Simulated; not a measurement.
# Zn2CuO3: relaxing a made-up structure

This structure for Zn2CuO3 is made up. Its elements were placed in a known structure type with a cell scaled to their sizes. What cell does the guess relax to, and how far off was it?

Calculated with an electronic-structure code; DFT, PBE, plane-wave PAW, files of the set soft_1, scalar-relativistic, ferromagnetic start, cell and ions relaxed at zero pressure; PAW set soft_1, in the first sound run; inputs show where later runs differ.

**1. The starting structure**

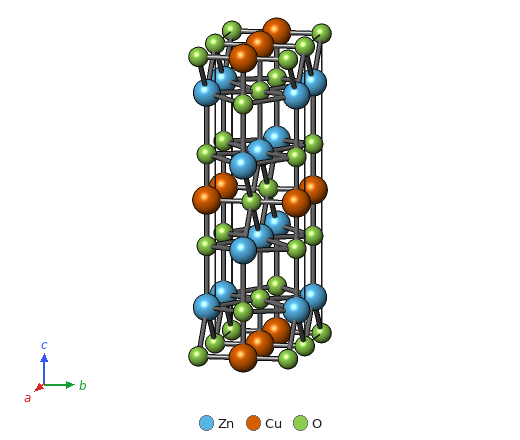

The cell as given, slightly off an axis (zinc blue, copper orange, oxygen green). 2×1×1 cells are drawn. This picture shows the conventional cell, with its axes. Some periodic images of atoms are drawn too.

**2. Relaxing cell and atoms**

The guessed cell has no reason to be at equilibrium. It is relaxed with the atoms, within the space group of the guess.

Contents of input.yaml:

```yaml
crystal:
  lattice:
    - [-1.626, 1.7545, 5.8225]
    - [1.626, -1.7545, 5.8225]
    - [1.626, 1.7545, -5.8225]
  atoms:
    - { symbol: Zn, position: [0.8584, 0.3584, 0.5] }
    - { symbol: Zn, position: [0.1416, 0.6416, 0.5] }
    - { symbol: Cu, position: [0.5, 0.0, 0.5], spin: 0.6 }
    - { symbol: O, position: [0.0, 0.0, 0.0] }
    - { symbol: O, position: [0.6534, 0.1534, 0.5] }
    - { symbol: O, position: [0.3466, 0.8466, 0.5] }
magnetization:
  spin_polarized: true
kpoints:
  mp_grid: { grid: [11, 11, 11] }
scf:
  occupations: { method: fermi_dirac, width: 0.05 }
hamiltonian:
  xc: pbe
  pseudopotentials: { kind: paw, paw: { folder: soft_1 } }
relax:
  f_tol: 0.015
  max_steps: 70
  cell: {}
output:
  forces: true
  stress: true
```

Launch:

```sh
> dft run input.yaml --threads 4 --pin off --max-ram 10240MiB --backend cpu --events-out ev --progress --plain --runs-dir out
```

Numbers of over 12 decimals in the logs are rounded to 6 here.

The program printed:

```text
basis.fft_grid_basis auto: the FFT boxes are laid along the combinations [[1, 0, 1], [0, 1, 1], [0, 0, 1]] of the cell's own vectors, 3.509, 3.252 and 6.295 Å long. The dense box has 24×24×45 points. Along the cell's own vectors, as sized, it would have 45×45×45, 3.52 times as many. Of the 8 symmetry operations that the crystal satisfies within crystal.symmetry.tolerance (time reversal apart; of a slab, those that ke [...]
Engine: dft, x86_64-unknown-linux-gnu
Pseudopotentials: kind: paw
Pseudopotential: Zn, paw, valence charge 12, recommended cutoff 420 eV (normal), soft_1/Zn.paw
Pseudopotential: Cu, paw, valence charge 19, recommended cutoff 420 eV (normal), soft_1/Cu.paw
Pseudopotential: O, paw, valence charge 6, recommended cutoff 420 eV (normal), soft_1/O.paw
Functional definition: PBE
  parameter kappa = 0.804
  parameter beta = 0.066725
  exchange = pbe_x(kappa = kappa, mu = beta*pi^2/3)
  correlation = pbe_c(beta = beta)
Crystal: 6 atoms, lattice volume = 66.442 Å³
Basis set: ecut = 420 eV, 1303 PW (Γ), FFT grids on a1+a3, a2+a3, a3, exchange–correlation on 48×48×90 points (8 copies of the dense FFT grid, shifted against one another)
Bands: 37, of which v1, the nominal top of the filled ones, is band 31 counted from 1 (30 counted from 0)
Symmetry: 8 space group operations
Space group: Immm (ITA 71), of the structure as read, at distance tolerance 4.1e-5 Å
Magnetic group: BNS 71.533 (UNI 631), of the structure as read, at distance tolerance 4.1e-5 Å
k-points: 216 of 1331
Non-local potential: Zn, projectors of the file, l = 0: 2, l = 1: 2, l = 2: 3, l = 3: 1
Non-local potential: Cu, projectors of the file, l = 0: 3, l = 1: 2, l = 2: 3, l = 3: 1
Non-local potential: O, projectors of the file, l = 0: 2, l = 1: 2, l = 2: 1
PAW form: soft (Blöchl's): semilocal exchange-correlation on the pseudo side does not see the compensation charge
PAW one-centre angular grid: Zn, 590 points (default); XC on 64 Gauss nodes
PAW one-centre angular grid: Cu, 590 points (default); XC on 64 Gauss nodes
PAW one-centre angular grid: O, 110 points (default); XC on 64 Gauss nodes
Initial density: superposition of atomic densities (chi_scale 0.1, normalization cell, long waves kept (reshape's long-wave potential 0.06 eV rms))
Starting moments: Σ|m| = 0.6 μB on 1 of 6 sites
Initial wavefunctions: pseudopotential atomic-orbital guess
Functional: x = pbe(κ = 0.804, μ = 0.219515), c = pbe(β = 0.066725)
SCF iter   1: F=—  HF=-14962.179599 eV  |F-HF|=—  |Δ(HF+E_count)|=         —  Δρ=6.35e-2 (↑6.35e-2 ↓5.19e-2)  dr2=3.04e0  dr2_m=5.34e-1  M=0.129 μB ∫|m|=0.152 μB  β_m=0.30  ethr=3.10e-3  ⟨swp⟩=6.0  Hψ=64321  notcnv=0  defer=1
preconditioner: auto → Kerker (q_TF=auto, 2.690 Å⁻¹)  [metal: Δε(μ)=0.008 eV  Ē_g=12.387 eV  σ=0.050 eV  W_gap=0.04  n_scr=24 (ndim 8)  ℏωp=33.2 eV  f_vac=0.001  D(μ)=0.88/eV (n_scr^D=2)]
spin=Collinear: Kerker preconditioning applied to the charge; magnetization (m = ρ↑ − ρ↓) channel mixes plain (no charge-response kernel on spin).
SCF iter   2: F=—  HF=-14961.655847 eV  |F-HF|=—  |Δ(HF+E_count)|=   5.24e-1  Δρ=3.88e-2 (↑3.88e-2 ↓3.24e-2)  dr2=9.31e-1  dr2_m=3.18e-1  M=0.096 μB ∫|m|=0.120 μB  β_m=0.30  ethr=3.10e-3  ⟨swp⟩=2.0  Hψ=31653  notcnv=0  defer=467
SCF iter   3: F=—  HF=-14961.557759 eV  |F-HF|=—  |Δ(HF+E_count)|=   9.81e-2  Δρ=2.45e-2 (↑2.45e-2 ↓1.39e-2)  dr2=1.60e-1  dr2_m=1.78e-1  M=0.082 μB ∫|m|=0.104 μB  β_m=0.30  ethr=1.53e-3  ⟨swp⟩=2.0  Hψ=29479  notcnv=0  defer=478
SCF iter   4: F=—  HF=-14961.550961 eV  |F-HF|=—  |Δ(HF+E_count)|=   6.80e-3  Δρ=1.65e-2 (↑1.65e-2 ↓1.18e-2)  dr2=5.08e-2  dr2_m=1.06e-1  M=0.066 μB ∫|m|=0.085 μB  β_m=0.30  ethr=2.63e-4  ⟨swp⟩=2.7  Hψ=26639  notcnv=0  defer=495
SCF iter   5: F=—  HF=-14961.562422 eV  |F-HF|=—  |Δ(HF+E_count)|=   1.15e-2  Δρ=1.08e-2 (↑1.03e-2 ↓1.08e-2)  dr2=7.85e-3  dr2_m=6.36e-2  M=0.052 μB ∫|m|=0.069 μB  β_m=0.30  ethr=8.32e-5  ⟨swp⟩=2.0  Hψ=28443  notcnv=0  defer=497
SCF iter   6: F=—  HF=-14961.572130 eV  |F-HF|=—  |Δ(HF+E_count)|=   9.71e-3  Δρ=9.36e-3 (↑6.79e-3 ↓9.36e-3)  dr2=7.40e-3  dr2_m=3.82e-2  M=0.043 μB ∫|m|=0.057 μB  β_m=0.30  ethr=1.29e-5  ⟨swp⟩=2.0  Hψ=27758  notcnv=0  defer=496
SCF iter   7: F=—  HF=-14961.573398 eV  |F-HF|=—  |Δ(HF+E_count)|=   1.27e-3  Δρ=7.66e-3 (↑4.73e-3 ↓7.66e-3)  dr2=6.17e-3  dr2_m=2.29e-2  M=0.036 μB ∫|m|=0.048 μB  β_m=0.30  ethr=1.21e-5  ⟨swp⟩=2.0  Hψ=26354  notcnv=0  defer=497
Mixer restart at iter 7: flushing history
spin-set hold released at iteration 7 (site moments contracting): the magnetisation degrees of freedom join the quasi-Newton model from the next iteration; the mixer history was flushed
SCF iter   8: F=—  HF=-14961.574402 eV  |F-HF|=—  |Δ(HF+E_count)|=   1.00e-3  Δρ=5.37e-3 (↑4.18e-3 ↓5.37e-3)  dr2=2.00e-3  dr2_m=1.36e-2  M=0.030 μB ∫|m|=0.041 μB  β_m=0.65  ethr=1.01e-5  ⟨swp⟩=1.0  Hψ=15767  notcnv=0  defer=498
SCF iter   9: F=—  HF=-14961.578168 eV  |F-HF|=—  |Δ(HF+E_count)|=   3.77e-3  Δρ=2.54e-3 (↑1.02e-3 ↓2.54e-3)  dr2=5.53e-3  dr2_m=4.33e-4  M=0.010 μB ∫|m|=0.014 μB  β_m=0.53  ethr=3.27e-6  ⟨swp⟩=2.0  Hψ=30395  notcnv=0  defer=503
SCF iter  10: F=—  HF=-14961.576740 eV  |F-HF|=—  |Δ(HF+E_count)|=   1.43e-3  Δρ=1.11e-3 (↑1.11e-3 ↓3.94e-4)  dr2=6.93e-4  dr2_m=1.17e-4  M=0.007 μB ∫|m|=0.010 μB  β_m=0.77  ethr=3.27e-6  ⟨swp⟩=2.0  Hψ=29156  notcnv=0  defer=503
SCF iter  11: F=—  HF=-14961.576750 eV  |F-HF|=—  |Δ(HF+E_count)|=   1.02e-5  Δρ=2.25e-4 (↑1.87e-4 ↓2.25e-4)  dr2=6.82e-5  dr2_m=3.78e-6  M=0.001 μB ∫|m|=0.002 μB  β_m=0.72  ethr=1.14e-6  ⟨swp⟩=2.3  Hψ=22045  notcnv=0  defer=504
SCF iter  12: F=—  HF=-14961.576778 eV  |F-HF|=—  |Δ(HF+E_count)|=   2.75e-5  Δρ=8.90e-5 (↑7.46e-5 ↓8.90e-5)  dr2=1.70e-5  dr2_m=7.67e-7  M=0.001 μB ∫|m|=0.001 μB  β_m=0.71  ethr=1.12e-7  ⟨swp⟩=2.0  Hψ=26594  notcnv=0  defer=503
SCF iter  13: F=—  HF=-14961.576780 eV  |F-HF|=—  |Δ(HF+E_count)|=   2.26e-6  Δρ=7.56e-5 (↑5.17e-5 ↓7.56e-5)  dr2=1.03e-5  dr2_m=4.73e-7  M=0.001 μB ∫|m|=0.001 μB  β_m=0.85  ethr=2.79e-8  ⟨swp⟩=2.0  Hψ=24316  notcnv=0  defer=503
SCF iter  14: F=—  HF=-14961.576781 eV  |F-HF|=—  |Δ(HF+E_count)|=   1.12e-6  Δρ=3.17e-5 (↑2.43e-5 ↓3.17e-5)  dr2=3.30e-6  dr2_m=4.21e-8  M=0.000 μB ∫|m|=0.000 μB  β_m=0.72  ethr=1.68e-8  ⟨swp⟩=2.1  Hψ=23621  notcnv=0  defer=503
SCF iter  15: F=—  HF=-14961.576780 eV  |F-HF|=—  |Δ(HF+E_count)|=   9.88e-7  Δρ=1.22e-5 (↑8.81e-6 ↓1.22e-5)  dr2=7.69e-7  dr2_m=1.41e-8  M=-0.000 μB ∫|m|=0.000 μB  β_m=0.86  ethr=5.42e-9  ⟨swp⟩=2.0  Hψ=24250  notcnv=0  defer=503
[...]
relax step   6: F+E_penalty+E_count = -14962.93806228 eV  Δ(F+E_penalty+E_count) = -8.536e-4 eV  max|allowed force component| = 2.453e-2 eV/Å  Δτ_max = 0.0049 Å  P = +0.033 GPa  Ω = 62.899 Å³  energy of the carried Pulay correction = +9.869e-3 eV  (6 SCF iters, dr2 threshold 6.00e-7 eV, accepted)
[...]
relax step   7: F+E_penalty+E_count = -14962.93819646 eV  Δ(F+E_penalty+E_count) = -1.342e-4 eV  max|allowed force component| = 1.623e-3 eV/Å  Δτ_max = 0.0009 Å  P = +0.003 GPa  Ω = 62.945 Å³  energy of the carried Pulay correction = +9.737e-3 eV  (8 SCF iters, dr2 threshold 1.93e-7 eV, accepted)
[...]
relax step   8: F+E_penalty+E_count = -14962.93975538 eV  Δ(F+E_penalty+E_count) = -1.559e-3 eV  max|allowed force component| = 2.148e-3 eV/Å  Δτ_max = 0.0000 Å  P = +0.084 GPa  Ω = 62.945 Å³  stress off target by 5.81e-1 GPa  SCF on the basis re-selected at this cell (its energy is not comparable with the rows above)  (11 SCF iters)
[...]
relax step   9: F+E_penalty+E_count = -14962.94030354 eV  Δ(F+E_penalty+E_count) = -5.482e-4 eV  max|allowed force component| = 2.628e-3 eV/Å  Δτ_max = 0.0023 Å  P = +0.013 GPa  Ω = 62.951 Å³  energy of the carried Pulay correction = -8.040e-6 eV  (7 SCF iters, dr2 threshold 6.00e-7 eV, accepted)
iter 1 solved again at ethr=5.59e-7 eV; its pass at ethr=3.10e-3 eV (dr2=3.41e-4 eV) is discarded
SCF iter   1: F=—  HF=-14962.940102 eV  |F-HF|=—  |Δ(HF+E_count)|=         —  Δρ=1.18e-4 (↑1.18e-4 ↓1.18e-4)  dr2=1.03e-6  dr2_m=5.90e-11  M=0.000 μB ∫|m|=0.000 μB  β_m=0.30  ethr=5.59e-7  ⟨swp⟩=3.0  Hψ=106680  notcnv=0
preconditioner: auto → Kerker (q_TF=auto, 2.714 Å⁻¹)  [metal: Δε(μ)=0.018 eV  Ē_g=11.887 eV  σ=0.050 eV  W_gap=0.09  n_scr=24 (ndim 8)  ℏωp=34.1 eV  f_vac=0.000  D(μ)=0.67/eV (n_scr^D=2)]
spin=Collinear: Kerker preconditioning applied to the charge; magnetization (m = ρ↑ − ρ↓) channel mixes plain (no charge-response kernel on spin).
SCF iter   2: F=—  HF=-14962.940214 eV  |F-HF|=—  |Δ(HF+E_count)|=   1.12e-4  Δρ=8.30e-5 (↑8.30e-5 ↓8.30e-5)  dr2=4.68e-7  dr2_m=3.33e-11  M=0.000 μB ∫|m|=0.000 μB  β_m=0.59  ethr=1.69e-9  ⟨swp⟩=2.0  Hψ=23688  notcnv=0
SCF iter   3: F=—  HF=-14962.940321 eV  |F-HF|=—  |Δ(HF+E_count)|=   1.07e-4  Δρ=1.40e-5 (↑1.40e-5 ↓1.40e-5)  dr2=7.52e-8  dr2_m=2.36e-12  M=0.000 μB ∫|m|=0.000 μB  β_m=0.54  ethr=7.68e-10  ⟨swp⟩=2.2  Hψ=26970  notcnv=0
SCF iter   4: F=—  HF=-14962.940323 eV  |F-HF|=—  |Δ(HF+E_count)|=   2.60e-6  Δρ=2.34e-6 (↑2.34e-6 ↓2.34e-6)  dr2=1.85e-8  dr2_m=2.96e-13  M=0.000 μB ∫|m|=0.000 μB  β_m=0.66  ethr=1.23e-10  ⟨swp⟩=2.2  Hψ=21964  notcnv=0
SCF iter   5: F=—  HF=-14962.940323 eV  |F-HF|=—  |Δ(HF+E_count)|=   1.46e-9  Δρ=1.82e-6 (↑1.81e-6 ↓1.82e-6)  dr2=8.76e-9  dr2_m=1.01e-13  M=0.000 μB ∫|m|=0.000 μB  β_m=0.66  ethr=3.04e-11  ⟨swp⟩=2.1  Hψ=21055  notcnv=0
SCF iter   6: F=—  HF=-14962.940323 eV  |F-HF|=—  |Δ(HF+E_count)|=   2.87e-9  Δρ=1.02e-6 (↑1.02e-6 ↓1.02e-6)  dr2=2.31e-9  dr2_m=4.55e-15  M=0.000 μB ∫|m|=0.000 μB  β_m=0.83  ethr=1.44e-11  ⟨swp⟩=2.4  Hψ=24369  notcnv=0
SCF iter   7: F=—  HF=-14962.940323 eV  |F-HF|=—  |Δ(HF+E_count)|=   1.26e-7  Δρ=3.04e-7 (↑3.02e-7 ↓3.04e-7)  dr2=2.19e-10  dr2_m=6.29e-15  M=-0.000 μB ∫|m|=0.000 μB  β_m=0.91  ethr=3.79e-12  ⟨swp⟩=2.0  Hψ=27362  notcnv=0
SCF iter   8: F=—  HF=-14962.940323 eV  |F-HF|=—  |Δ(HF+E_count)|=  2.18e-11  Δρ=2.57e-7 (↑2.57e-7 ↓2.57e-7)  dr2=1.25e-10  dr2_m=1.49e-15  M=-0.000 μB ∫|m|=0.000 μB  β_m=0.80  ethr=1.00e-12  ⟨swp⟩=4.0  Hψ=54087  notcnv=0
SCF iter   9: F=-14962.940323 eV  HF=-14962.940323 eV  |F-HF|=2.18e-11  |Δ(HF+E_count)|=  3.46e-11  Δρ=1.09e-7 (↑1.09e-7 ↓1.09e-7)  dr2=2.83e-11  dr2_m=2.21e-16  M=-0.000 μB ∫|m|=0.000 μB  ethr=1.00e-12  ⟨swp⟩=3.0  Hψ=53885  notcnv=0
the starting moments were not kept: the SCF closed with an absolute magnetisation of 1.1e-8 μB, where they sum to 0.6 μB in size (1 site). That is at most 0.1 of that sum. Measured as dr2_m measures the in/out step, that magnetisation stands 7.3e-17 eV from none, at or under the dr2_threshold of 6.0e-11 eV: it is no larger than a step whose dr2_m would equal this threshold.
SCF 10 converged in 9 iterations: F = -14962.940323 eV  dr2 = 2.83e-11
relax step  10: F+E_penalty+E_count = -14962.94032333 eV  Δ(F+E_penalty+E_count) = -1.979e-5 eV  max|allowed force component| = 2.429e-3 eV/Å  Δτ_max = 0.0000 Å  P = +0.013 GPa  Ω = 62.951 Å³  stress off target by 4.52e-2 GPa  SCF on the basis re-selected at this cell (its energy is not comparable with the rows above)  (9 SCF iters)
basis re-selected at this cell: Δ(F+E_penalty+E_count) = -1.979e-5 eV, ΔP = +0.000 GPa vs the last step (what re-selecting the basis moved, of the pressure what is left beyond the Pulay correction that the steps carried, after the strain that the cell walked since its last selection, with what the two solves' SCF thresholds leave and, on support functions, any second-order correction that the steps lacked; it is no m [...]
SCF converged after 9 iterations
Magnetization: -0.0000 μB (30.5000 up, 30.5000 down)
Absolute magnetization: 0.0000 μB (∫|ρ↑−ρ↓|, with the PAW one-centre terms)
Spin contamination: 0.0000 ħ² per cell (⟨S²⟩ above its minimum at these occupations)
Per-site moments (μB) at R_I (Å): [(1.1311672381697308e-11, 0.816219), (1.1311833177963812e-11, 0.816219), (-3.660388604832039e-9, 0.775678), (1.623927868890489e-9, 0.775678), (-1.3654306547317011e-9, 0.791400), (-1.365430556210006e-9, 0.791400)]
Free energy (F): -14962.940323 eV
Harris-Foulkes:  -14962.940323 eV  (|F-HF|=2.18e-11)
Internal energy: -14962.934606 eV  (E = F + TS)
E sigma→0 (E₀):  -14962.937465 eV
Entropy (-TS):   -0.005718 eV (-0.953 meV/atom)
Fermi energy:    10.640253 eV
--- Per-component energies (eV) ---
  E_band       = -335.611099
  E_kinetic    = 1051.244499
  E_local      = -9756.457906  (includes V_loc(G=0)·N_el)
  E_nonlocal   = 2697.873326
  E_hartree    = 3921.335214
  E_xc         = -436.762398
  E_vxc        = -460.263872  (∫ρ·V_xc dr)
  E_paw        = -6099.218244  (= ΣΔE_a)
  E_vpaw       = -1710.680145  (= ΣTr[D̂ρ^β])
  E_aug_tail   = 0.002531  (compensation charges beyond the density's cutoff)
  E_ewald      = -6340.951628
  E_smearing   = -0.005718  (= −TS)
  E_closure    = -0.000000  (closes the sum)
  Σ components = -14962.940323   (vs F -14962.940323, Δ=0.00e0)
--- Forces (eV/Å), atoms counted from 1 ---
  atom   1  Zn     0.00000000     0.00000000    -0.00242884
  atom   2  Zn     0.00000000     0.00000000     0.00242884
  atom   3  Cu     0.00000000     0.00000000     0.00000000
  atom   4  O      0.00000000     0.00000000     0.00000000
  atom   5  O      0.00000000     0.00000000    -0.00191902
  atom   6  O      0.00000000     0.00000000     0.00191902
  max |Σ_I F_I| component: 4.34e-19 eV/Å
--- Stress (GPa, compression-positive) ---
        0.023091       0.000000       0.000000
        0.000000       0.045192       0.000000
        0.000000       0.000000      -0.028417
  P = ⅓ Tr σ = 0.0133 GPa (0.133 kbar)
--- Relaxed structure (8 steps of the walk, 8 accepted, 2 SCFs on fresh bases) ---
  F+E_penalty+E_count = -14962.94032333 eV   max|allowed force component| = 2.429e-3 eV/Å   (the final SCF, on the basis selected at the relaxed cell)
  cell:  # Å, volume = 62.9509 Å³
    - [-1.479006, 1.880433, 5.658670]
    - [1.479006, -1.880433, 5.658670]
    - [1.479006, 1.880433, -5.658670]
  atoms:
    - { symbol: Zn, position: [0.844362, 0.344362, 0.500000] }
    - { symbol: Zn, position: [0.155638, 0.655638, 0.500000] }
    - { symbol: Cu, position: [0.5, -1.9707124074089022e-19, 0.5] }
    - { symbol: O, position: [-1.9707124074088884e-19, -1.9707124074088976e-19, 0] }
    - { symbol: O, position: [0.669523, 0.169523, 0.5] }
    - { symbol: O, position: [0.330477, 0.830477, 0.500000] }
```

Wall time 82 s (4 threads of INTEL XEON PLATINUM 8581C at 2.30GHz (Emerald Rapids), shared host); peak memory 0.99 GiB.

The steps of the relaxation:

```
step  energy less that of the first step (eV)  largest force component (eV/Å)  pressure (GPa)  volume (Å³)
   1                                   0.0000                          3.0552            7.34        66.44
   2                                  -0.8112                          2.1584            3.51        64.57
   3                                  -1.2527                          0.9927            8.22        60.56
   4                                  -1.3292                          0.4538           -0.86        63.38
   5                                  -1.3604                          0.0583            0.08        62.87
   6                                  -1.3613                          0.0245            0.03        62.90
   7                                  -1.3614                          0.0016            0.00        62.95
  8*                                  -1.3630                          0.0021            0.08        62.95
   9                                  -1.3635                          0.0026            0.01        62.95
 10*                                  -1.3635                          0.0024            0.01        62.95
```

Relaxation steps marked * repeat the geometry before them on a plane-wave basis chosen anew for their cell, so energy and pressure can jump there.

The run keeps the 8 symmetry operations that it works with, so distortions that break them were not tested.

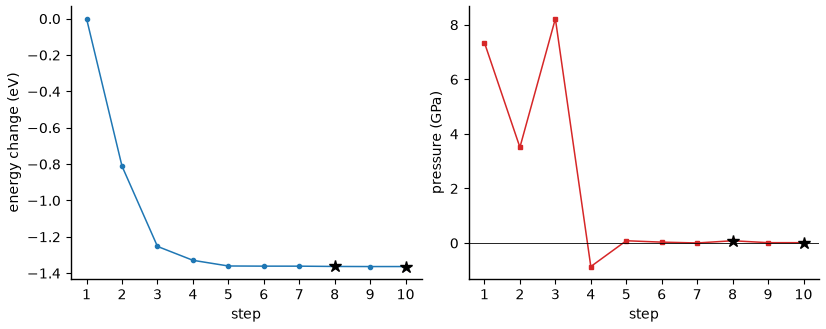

Energy and pressure along the relaxation. Stars mark steps on a basis chosen anew.

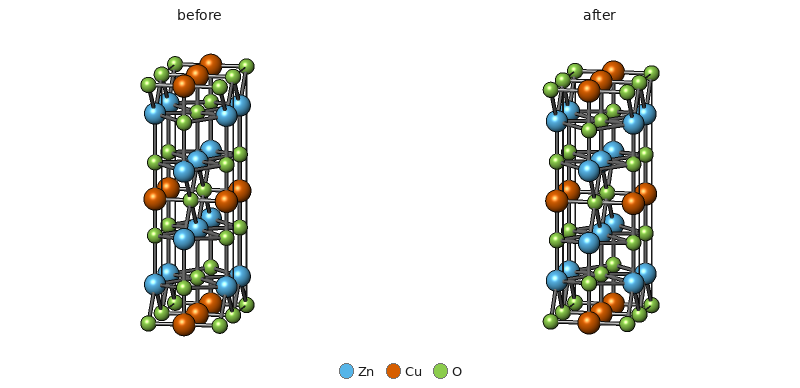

The structure before and after the relaxation, drawn at the same scale.

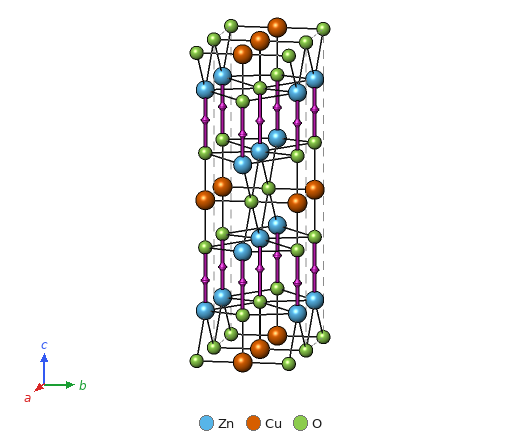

Displacements in the relaxation, exaggerated, measured against the changing cell; the longest in the cell stands for 0.18 Å. 2×1×1 conventional cells are drawn. Some periodic images of atoms are drawn too.

| conventional cell, symmetrised | before | after | change |
| --- | --- | --- | --- |
| a (Å) | 3.252 | 2.958 | -9.0 % |
| b (Å) | 3.509 | 3.761 | +7.2 % |
| c (Å) | 11.645 | 11.317 | -2.8 % |
| volume (Å³/atom) | 11.07 | 10.49 | -5.3 % |

The atoms that moved most (Å, as changes of fractional coordinates times the final cell):

| atom | dx | dy | dz | length |
| --- | --- | --- | --- | --- |
| O6 | 0.000 | 0.000 | -0.182 | 0.182 |
| O5 | 0.000 | 0.000 | 0.182 | 0.182 |
| Zn1 | 0.000 | 0.000 | -0.159 | 0.159 |
| Zn2 | 0.000 | 0.000 | 0.159 | 0.159 |

Final coordinates:

```xyz
6
Lattice="-1.4790 1.8804 5.6587 1.4790 -1.8804 5.6587 1.4790 1.8804 -5.6587" Properties=species:S:1:pos:R:3 pbc="T T T"
Zn    0.0000    1.8804    3.8973
Zn    1.4790    0.0000    1.7614
Cu    0.0000    1.8804    0.0000
O     0.0000    0.0000    0.0000
O     0.0000    1.8804    1.9185
O     1.4790    0.0000    3.7401
```

Numbers from this step:

| Quantity | Value |
| --- | --- |
| free energy | -14962.9403 eV |
| energy at zero smearing | -14962.9375 eV |
| smearing term TS | 0.005718 eV |
| Fermi energy | 10.64 eV |
| electrons | 61 |
| symmetry operations | 8 |
| pressure | 0.01329 GPa |

The shortest distance of each pair, which need not be the same contact before and after:

```
 pair  guess (Å)  relaxed (Å)
 Cu–O      1.754        1.880
 O–Zn      2.316        1.979
  O–O      2.504        2.686
Zn–Zn      3.252        2.958
Cu–Cu      3.252        2.958
```

The relaxation ends with a largest force component of 0.0024 eV/Å and a pressure of 0.01 GPa. The starting moments have collapsed: the run ends non-magnetic.

(Continued in part 2 of 2.)

[Logs are printed without paths, hosts, clocks, repeated set-up lines and the standing remarks that a program may print on its own settings, such as how far it seeks lower states.]

[Hosts, paths, dates, database ids (printed as entryN), source tags and the programs' standing remarks are cut or masked in the printed files.]
